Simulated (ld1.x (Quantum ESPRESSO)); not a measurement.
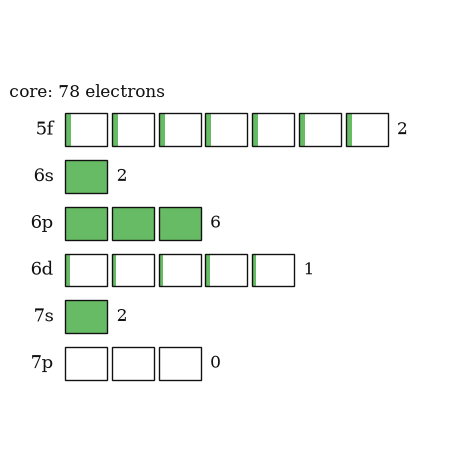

Figure 1. The valence shells of the reference configuration: a box for each of the 2l + 1 orbitals, shaded by the share of the shell that is filled, with the electron count at the right.

Pseudopotential generation: Pa (part 1 of 2)

- system: protactinium (Pa, Z = 91), core [Xe] 4f14 5d10, reference valence 5f2 6s2 6p6 6d1 7s2 7p0, valence charge 13.
- method: PAW potential, PBEsol, fully relativistic, made with ld1.x (Quantum ESPRESSO) 7.5

### The input
```
 &input
   title='Pa', zed=91., rel=2, dft='PBESOL', iswitch=3,
   config='[Rn] 5f2 6d1 7s2 7p0', rel_dist='average',
   nld=7, rlderiv=4.90, eminld=-5.0, emaxld=5.0, deld=0.02
 /
 &inputp
   pseudotype=3, lpaw=.true., tm=.true., lloc=-1, rcloc=1.80,
   nlcc=.true., new_core_ps=.true., rcore=1.45,
   which_augfun='BESSEL', rmatch_augfun=1.52,
   file_pseudopw='Pa.UPF', file_wfcaegen='ae.wfc', file_wfcncgen='nc.wfc', file_beta='beta', file_chi='chi', file_wfcusgen='us.wfc'
 /
8
6S  1  0   2.00   0.00  2.84  3.42  0.0
7S  2  0   2.00   0.00  2.84  3.42  0.0
6P  2  1   6.00   0.00  3.78  4.54  0.0
7P  3  1   0.00   0.00  3.78  4.54  0.0
6D  3  2   1.00   0.00  2.62  3.38  0.0
6D  3  2   0.00   2.40  2.62  3.38  0.0
5F  4  3   2.00   0.00  1.74  2.26  0.0
5F  4  3   0.00   1.70  1.74  2.26  0.0
 &test
   configts(1)='5f2 6s2 6p6 6d1 7s2 7p0'
 /
```

### Input of the test run
```
 &input
   title='Pa', zed=91., rel=2, dft='PBESOL', iswitch=2,
   config='[Rn] 5f2 6d1 7s2 7p0', rel_dist='average'
 /
 &test
   file_pseudo='Pa.UPF', nconf=8,
   configts(1)='5f2 6s2 6p6 6d1 7s2 7p0',
   configts(2)='5f2 6s2 6p6 6d1 7s1 7p0',
   configts(3)='5f2 6s2 6p6 6d1 7s0 7p0',
   configts(4)='5f2 6s2 6p6 6d0 7s0 7p0',
   configts(5)='5f2 6s2 6p6 6d1 7s1.5 7p0',
   configts(6)='5f1 6s2 6p6 6d0 7s0 7p0',
   configts(7)='5f1 6s2 6p6 6d2 7s2 7p0',
   configts(8)='5f2 6s2 6p6 6d0 7s2 7p1'
 /
```

Run as:
```bash
ld1.x < Pa.in > Pa.out
```

### The program's output
```
     Program LD1 v.7.5
 classical turning point too close to mesh           7           0          -1
 classical turning point too close to mesh           7           1           1
 classical turning point too close to mesh           7           1          -2
 state nlj           5           3   3.5000000000000000       not converged
     --------------------------- All-electron run ----------------------------

     Pa
     dirac relativistic calculation

     atomic number is 91.00
     dft =PBESOL   lsd =0 sic =0 latt =0  beta=0.20 tr2=1.0E-14
     Exchange-correlation= PBESOL
                           (   1   4  10   8   0   0   0)
     mesh =1291 r(mesh) = 100.90107 a.u. xmin = -7.00 dx = 0.01250
     1 Ry =  13.60569312 eV, c = 137.03599908

     n l j   nl                  e(Ry)          e(Ha)          e(eV)
     Spin orbit split results
     1 0 0.5 1S 1( 2.00)     -8287.5265     -4143.7633   -112757.5423
     2 0 0.5 2S 1( 2.00)     -1541.2864      -770.6432    -20970.2693
     2 1 0.5 2P 1( 2.00)     -1485.4199      -742.7099    -20210.1671
     2 1 1.5 2P 1( 4.00)     -1218.9345      -609.4673    -16584.4492
     3 0 0.5 3S 1( 2.00)      -387.5077      -193.7539     -5272.3109
     3 1 0.5 3P 1( 2.00)      -362.1920      -181.0960     -4927.8736
     3 1 1.5 3P 1( 4.00)      -300.9737      -150.4868     -4094.9552
     4 0 0.5 4S 1( 2.00)       -97.9402       -48.9701     -1332.5447
     4 1 0.5 4P 1( 2.00)       -86.5922       -43.2961     -1178.1463
     4 1 1.5 4P 1( 4.00)       -70.7162       -35.3581      -962.1428
     3 2 1.5 3D 1( 4.00)      -260.8367      -130.4184     -3548.8642
     3 2 2.5 3D 1( 6.00)      -248.3482      -124.1741     -3378.9488
     5 0 0.5 5S 1( 2.00)       -21.5524       -10.7762      -293.2347
     5 1 0.5 5P 1( 2.00)       -17.1932        -8.5966      -233.9248
     5 1 1.5 5P 1( 4.00)       -13.4909        -6.7454      -183.5525
     4 2 1.5 4D 1( 4.00)       -52.6267       -26.3134      -716.0229
     4 2 2.5 4D 1( 6.00)       -49.6998       -24.8499      -676.1997
     6 0 0.5 6S 1( 2.00)        -3.3432        -1.6716       -45.4859
     5 2 1.5 5D 1( 4.00)        -7.1310        -3.5655       -97.0229
     5 2 2.5 5D 1( 6.00)        -6.5857        -3.2929       -89.6034
     4 3 2.5 4F 1( 6.00)       -25.9417       -12.9709      -352.9552
     4 3 3.5 4F 1( 8.00)       -25.1872       -12.5936      -342.6894
     6 1 0.5 6P 1( 2.00)        -2.0981        -1.0491       -28.5466
     6 1 1.5 6P 1( 4.00)        -1.4962        -0.7481       -20.3573
     5 3 2.5 5F 1( 0.86)        -0.1960        -0.0980        -2.6671
     5 3 3.5 5F 1( 1.14)        -0.1448        -0.0724        -1.9698
     6 2 1.5 6D 1( 0.40)        -0.1969        -0.0984        -2.6786
     6 2 2.5 6D 1( 0.60)        -0.1628        -0.0814        -2.2144
     7 0 0.5 7S 1( 2.00)        -0.3088        -0.1544        -4.2010
     7 1 0.5 7P 1( 0.00)        -0.1166        -0.0583        -1.5861
     7 1 1.5 7P 1( 0.00)        -0.0745        -0.0373        -1.0142
     Averaged results
     1 0     1S 1( 2.00)     -8287.5265     -4143.7633   -112757.5423
     2 0     2S 1( 2.00)     -1541.2864      -770.6432    -20970.2693
     2 1     2P 1( 6.00)     -1307.7630      -653.8815    -17793.0218
     3 0     3S 1( 2.00)      -387.5077      -193.7539     -5272.3109
     3 1     3P 1( 6.00)      -321.3798      -160.6899     -4372.5947
     4 0     4S 1( 2.00)       -97.9402       -48.9701     -1332.5447
     4 1     4P 1( 6.00)       -76.0082       -38.0041     -1034.1439
     3 2     3D 1(10.00)      -253.3436      -126.6718     -3446.9150
     5 0     5S 1( 2.00)       -21.5524       -10.7762      -293.2347
     5 1     5P 1( 6.00)       -14.7250        -7.3625      -200.3433
     4 2     4D 1(10.00)       -50.8705       -25.4353      -692.1290
     6 0     6S 1( 2.00)        -3.3432        -1.6716       -45.4859
     5 2     5D 1(10.00)        -6.8039        -3.4019       -92.5712
     4 3     4F 1(14.00)       -25.5106       -12.7553      -347.0890
     6 1     6P 1( 6.00)        -1.6969        -0.8484       -23.0871
     5 3     5F 1( 2.00)        -0.1667        -0.0834        -2.2687
     6 2     6D 1( 1.00)        -0.1764        -0.0882        -2.4001
     7 0     7S 1( 2.00)        -0.3088        -0.1544        -4.2010
     7 1     7P 1( 0.00)        -0.0886        -0.0443        -1.2048

     final scf error:  6.9E-15 reached in  31 iterations

     Etot =  -54590.499703 Ry,  -27295.249852 Ha, -742741.586395 eV

     Ekin =   66595.492615 Ry,   33297.746307 Ha,  906077.835890 eV
     Encl = -140669.282936 Ry,  -70334.641468 Ha,-1913903.095458 eV
     Eh   =   20407.900760 Ry,   10203.950380 Ha,  277663.635032 eV
     Exc  =    -924.610143 Ry,    -462.305071 Ha,  -12579.961858 eV

     normalization and overlap integrals

     s(1S/1S) =  1.000000  <r> =   0.0139  <r2> =    0.0003  r(max) =   0.0082
     s(2S/2S) =  1.000000  <r> =   0.0575  <r2> =    0.0040  r(max) =   0.0492
     s(2P/2P) =  1.000000  <r> =   0.0466  <r2> =    0.0028  r(max) =   0.0360
     s(2P/2P) =  1.000000  <r> =   0.0567  <r2> =    0.0039  r(max) =   0.0440
     s(3S/3S) =  1.000000  <r> =   0.1496  <r2> =    0.0258  r(max) =   0.1390
     s(3P/3P) =  1.000000  <r> =   0.1406  <r2> =    0.0232  r(max) =   0.1289
     s(3P/3P) =  1.000000  <r> =   0.1588  <r2> =    0.0293  r(max) =   0.1461
     s(4S/4S) =  1.000000  <r> =   0.3257  <r2> =    0.1199  r(max) =   0.3093
     s(4P/4P) =  1.000000  <r> =   0.3243  <r2> =    0.1198  r(max) =   0.3055
     s(4P/4P) =  1.000000  <r> =   0.3606  <r2> =    0.1478  r(max) =   0.3419
     s(3D/3D) =  1.000000  <r> =   0.1370  <r2> =    0.0220  r(max) =   0.1138
     s(3D/3D) =  1.000000  <r> =   0.1424  <r2> =    0.0237  r(max) =   0.1181
     s(5S/5S) =  1.000000  <r> =   0.6825  <r2> =    0.5209  r(max) =   0.6467
     s(5P/5P) =  1.000000  <r> =   0.7115  <r2> =    0.5686  r(max) =   0.6631
     s(5P/5P) =  1.000000  <r> =   0.7910  <r2> =    0.7024  r(max) =   0.7420
     s(4D/4D) =  1.000000  <r> =   0.3580  <r2> =    0.1477  r(max) =   0.3293
     s(4D/4D) =  1.000000  <r> =   0.3689  <r2> =    0.1567  r(max) =   0.3376
     s(6S/6S) =  1.000000  <r> =   1.5116  <r2> =    2.5527  r(max) =   1.3863
     s(5D/5D) =  1.000000  <r> =   0.8916  <r2> =    0.9033  r(max) =   0.7998
     s(5D/5D) =  1.000000  <r> =   0.9201  <r2> =    0.9622  r(max) =   0.8304
     s(4F/4F) =  1.000000  <r> =   0.3597  <r2> =    0.1519  r(max) =   0.2906
     s(4F/4F) =  1.000000  <r> =   0.3652  <r2> =    0.1564  r(max) =   0.2942
     s(6P/6P) =  1.000000  <r> =   1.6961  <r2> =    3.2357  r(max) =   1.5131
     s(6P/6P) =  1.000000  <r> =   1.9369  <r2> =    4.2291  r(max) =   1.7145
     s(5F/5F) =  1.000000  <r> =   1.5909  <r2> =    3.2569  r(max) =   1.1070
     s(5F/5F) =  1.000000  <r> =   1.6587  <r2> =    3.5945  r(max) =   1.1209
     s(6D/6D) =  1.000000  <r> =   3.2107  <r2> =   12.3047  r(max) =   2.4028
     s(6D/6D) =  1.000000  <r> =   3.4231  <r2> =   14.0432  r(max) =   2.5260
     s(7S/7S) =  1.000000  <r> =   4.1187  <r2> =   19.1474  r(max) =   3.5400
     s(7P/7P) =  1.000000  <r> =   5.4171  <r2> =   33.6421  r(max) =   4.4890
     s(7P/7P) =  1.000000  <r> =   6.3481  <r2> =   46.3883  r(max) =   5.1507

     ------------------------ End of All-electron run ------------------------

     --------------------- Generating PAW atomic setup --------------------

      Generating local potential from pseudized AE potential:
      Matching radius rcloc =   1.8000

      Local pseudo, rcloc= 1.802 Estimated cut-off energy=     7.70 Ry

      Computing core charge for nlcc:

       r > 1.46 : true rho core
      Core charge pseudized with two Bessel functions
      Integrated core pseudo-charge :  16.07

     Fully relativistic calculation: |psi|^2

     Wfc 6S LC norm =  0.99972342 SC norm =  0.00027658 missing  0.00000000
     Speed at rcutus      0.119 a.u.,  v/c =  0.000869,  (v/c)^2 = -0.00000076

     Wfc 7S LC norm =  0.99996465 SC norm =  0.00003474 missing  0.00000061
     Speed at rcutus      0.374 a.u.,  v/c =  0.002730,  (v/c)^2 =  0.00000745

     Wfc 6P LC norm =  0.99978105 SC norm =  0.00021895 missing  0.00000000
     Speed at rcutus      0.044 a.u.,  v/c =  0.000324,  (v/c)^2 = -0.00000010

     Wfc 6P LC norm =  0.99983143 SC norm =  0.00016856 missing  0.00000001
     Speed at rcutus      0.076 a.u.,  v/c =  0.000556,  (v/c)^2 = -0.00000031

     Wfc 7P LC norm =  0.99998073 SC norm =  0.00001919 missing  0.00000008
     Speed at rcutus      0.264 a.u.,  v/c =  0.001928,  (v/c)^2 =  0.00000372

     Wfc 7P LC norm =  0.99998587 SC norm =  0.00001272 missing  0.00000141
     Speed at rcutus      0.250 a.u.,  v/c =  0.001826,  (v/c)^2 =  0.00000333

     Wfc 6D LC norm =  0.99993880 SC norm =  0.00006118 missing  0.00000002
     Speed at rcutus      0.395 a.u.,  v/c =  0.002879,  (v/c)^2 =  0.00000829

     Wfc 6D LC norm =  0.99994640 SC norm =  0.00005285 missing  0.00000076
     Speed at rcutus      0.410 a.u.,  v/c =  0.002995,  (v/c)^2 =  0.00000897

     Wfc 5F LC norm =  0.99974018 SC norm =  0.00025982 missing  0.00000000
     Speed at rcutus      0.645 a.u.,  v/c =  0.004706,  (v/c)^2 =  0.00002214

     Wfc 5F LC norm =  0.99975491 SC norm =  0.00024502 missing  0.00000008
     Speed at rcutus      0.671 a.u.,  v/c =  0.004897,  (v/c)^2 =  0.00002398
      Wfc-us  6S rcutus= 3.453  Estimated cut-off energy=     5.10 Ry
      Wfc-us  7S rcutus= 3.453  Estimated cut-off energy=    10.30 Ry
      Wfc-us  6P rcutus= 4.546  Estimated cut-off energy=     4.58 Ry
      Wfc-us  6P rcutus= 4.546  Estimated cut-off energy=     4.46 Ry
      Wfc-us  7P rcutus= 4.546  Estimated cut-off energy=     3.63 Ry
      Wfc-us  7P rcutus= 4.546  Estimated cut-off energy=     3.50 Ry
      Wfc-us  6D rcutus= 3.367  Estimated cut-off energy=    10.12 Ry
      Wfc-us  6D rcutus= 3.367  Estimated cut-off energy=    10.05 Ry
      Wfc-us  6D rcutus= 3.367  Estimated cut-off energy=     9.72 Ry
      Wfc-us  6D rcutus= 3.367  Estimated cut-off energy=     9.50 Ry
      Wfc-us  5F rcutus= 2.257  Estimated cut-off energy=    31.26 Ry
      Wfc-us  5F rcutus= 2.257  Estimated cut-off energy=    31.18 Ry
      Wfc-us  5F rcutus= 2.257  Estimated cut-off energy=    26.69 Ry
      Wfc-us  5F rcutus= 2.257  Estimated cut-off energy=    26.46 Ry

     Required augmentation: BESSEL   radius:    1.520000
     Suggested rho cutoff for augmentation:  65.86 Ry

     Estimated PAW energy = -995.073358 Ryd

     The PAW screened D coefficients
    -0.21821     5.01729     0.00000     0.00000     0.00000     0.00000
     0.00000     0.00000     0.00000     0.00000     0.00000     0.00000
     0.00000     0.00000
     5.01729     9.40581     0.00000     0.00000     0.00000     0.00000
     0.00000     0.00000     0.00000     0.00000     0.00000     0.00000
     0.00000     0.00000
     0.00000     0.00000    -1.95826     0.00000    -0.21503     0.00000
     0.00000     0.00000     0.00000     0.00000     0.00000     0.00000
     0.00000     0.00000
     0.00000     0.00000     0.00000    -1.16023     0.00000    -0.20747
     0.00000     0.00000     0.00000     0.00000     0.00000     0.00000
     0.00000     0.00000
     0.00000     0.00000    -0.21503     0.00000     0.27515     0.00000
     0.00000     0.00000     0.00000     0.00000     0.00000     0.00000
     0.00000     0.00000
     0.00000     0.00000     0.00000    -0.20747     0.00000     0.11283
     0.00000     0.00000     0.00000     0.00000     0.00000     0.00000
     0.00000     0.00000
     0.00000     0.00000     0.00000     0.00000     0.00000     0.00000
     0.23463     0.00000     0.14962     0.00000     0.00000     0.00000
     0.00000     0.00000
     0.00000     0.00000     0.00000     0.00000     0.00000     0.00000
     0.00000     0.24058     0.00000     0.17134     0.00000     0.00000
     0.00000     0.00000
     0.00000     0.00000     0.00000     0.00000     0.00000     0.00000
     0.14962     0.00000     0.38380     0.00000     0.00000     0.00000
     0.00000     0.00000
     0.00000     0.00000     0.00000     0.00000     0.00000     0.00000
     0.00000     0.17134     0.00000     0.40151     0.00000     0.00000
     0.00000     0.00000
     0.00000     0.00000     0.00000     0.00000     0.00000     0.00000
     0.00000     0.00000     0.00000     0.00000    -0.67786     0.00000
    -0.04374     0.00000
     0.00000     0.00000     0.00000     0.00000     0.00000     0.00000
     0.00000     0.00000     0.00000     0.00000     0.00000    -0.62846
     0.00000    -0.05069
     0.00000     0.00000     0.00000     0.00000     0.00000     0.00000
     0.00000     0.00000     0.00000     0.00000    -0.04374     0.00000
     0.36291     0.00000
     0.00000     0.00000     0.00000     0.00000     0.00000     0.00000
     0.00000     0.00000     0.00000     0.00000     0.00000    -0.05069
     0.00000     0.35035

     The PAW descreened D coefficients (US)
    12.29609    -1.79056     0.00000     0.00000     0.00000     0.00000
     0.00000     0.00000     0.00000     0.00000     0.00000     0.00000
     0.00000     0.00000
    -1.79056    -4.31868     0.00000     0.00000     0.00000     0.00000
     0.00000     0.00000     0.00000     0.00000     0.00000     0.00000
     0.00000     0.00000
     0.00000     0.00000    18.07651     0.00000     3.06796     0.00000
     0.00000     0.00000     0.00000     0.00000     0.00000     0.00000
     0.00000     0.00000
     0.00000     0.00000     0.00000    16.55969     0.00000     3.79506
     0.00000     0.00000     0.00000     0.00000     0.00000     0.00000
     0.00000     0.00000
     0.00000     0.00000     3.06796     0.00000    -1.38562     0.00000
     0.00000     0.00000     0.00000     0.00000     0.00000     0.00000
     0.00000     0.00000
     0.00000     0.00000     0.00000     3.79506     0.00000    -0.26513
     0.00000     0.00000     0.00000     0.00000     0.00000     0.00000
     0.00000     0.00000
     0.00000     0.00000     0.00000     0.00000     0.00000     0.00000
     1.42762     0.00000     2.85650     0.00000     0.00000     0.00000
     0.00000     0.00000
     0.00000     0.00000     0.00000     0.00000     0.00000     0.00000
     0.00000     0.90481     0.00000     2.39990     0.00000     0.00000
     0.00000     0.00000
     0.00000     0.00000     0.00000     0.00000     0.00000     0.00000
     2.85650     0.00000     2.69782     0.00000     0.00000     0.00000
     0.00000     0.00000
     0.00000     0.00000     0.00000     0.00000     0.00000     0.00000
     0.00000     2.39990     0.00000     2.68321     0.00000     0.00000
     0.00000     0.00000
     0.00000     0.00000     0.00000     0.00000     0.00000     0.00000
     0.00000     0.00000     0.00000     0.00000     9.40686     0.00000
     6.70494     0.00000
     0.00000     0.00000     0.00000     0.00000     0.00000     0.00000
     0.00000     0.00000     0.00000     0.00000     0.00000     8.86215
     0.00000     6.58662
     0.00000     0.00000     0.00000     0.00000     0.00000     0.00000
     0.00000     0.00000     0.00000     0.00000     6.70494     0.00000
     4.54586     0.00000
     0.00000     0.00000     0.00000     0.00000     0.00000     0.00000
     0.00000     0.00000     0.00000     0.00000     0.00000     6.58662
     0.00000     4.66079

     ------------------- End of pseudopotential generation -------------------

 classical turning point too close to mesh           7           0          -1
 classical turning point too close to mesh           7           1           1
 classical turning point too close to mesh           7           1          -2
 state nlj           5           3   3.5000000000000000       not converged
```

(Continued in part 2.) Outcome of the run: generated, with a spurious state above the valence levels; ld1.x warns of wrong node counts.

Time and hardware: the calculation behind this took 2.8 s (wall time) on one thread (processor not recorded).
